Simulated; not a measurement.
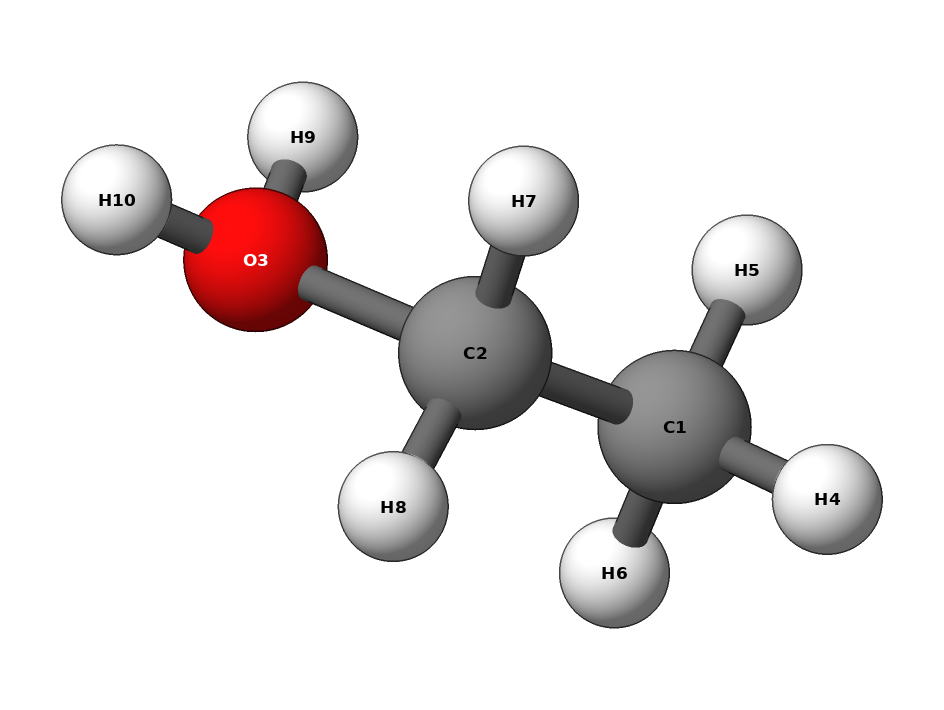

The questions are on Mulliken charges. Charge +1, singlet. The geometry was computed by an optimisation with PBE0-D4/def2-TZVP. No frequency run is at hand to confirm it as a minimum. Properties computed with RKS PBE0-D4/def2-TZVP.

List the Mulliken charges.

| atom | value (e) |
| --- | --- |
| C1 | −0.40 |
| C2 | −0.10 |
| O3 | −0.28 |
| H4 | 0.19 |
| H5 | 0.17 |
| H6 | 0.19 |
| H7 | 0.20 |
| H8 | 0.20 |
| H9 | 0.42 |
| H10 | 0.42 |

Mulliken values depend strongly on the basis set and can even reverse the polarity of a bond.

Cost: the PBE0-D4/def2-TZVP run behind this (10 atoms in its input) took 13 s of wall time on 2 threads of Arm Neoverse V2. The host was shared, and the program was a development build.
